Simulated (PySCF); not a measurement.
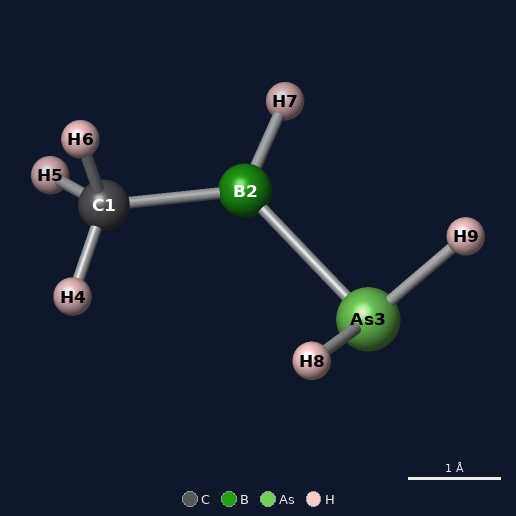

Numbered structure. Computed geometry: PBE0-D3(BJ)/def2-SVP optimisation. No frequency run is at hand to confirm it as a minimum.

List the bonds and their lengths.

```
  bond  length (Å)   order
 C1–B2       1.559  single
 C1–H4       1.099  single
 C1–H5       1.102  single
 C1–H6       1.109  single
B2–As3       2.005  single
 B2–H7       1.212  single
As3–H8       1.519  single
As3–H9       1.517  single
```

Run time: the PBE0-D3(BJ)/def2-SVP geometry optimisation behind this (9 atoms in its input) took 15 s of wall time on one thread (processor not recorded).
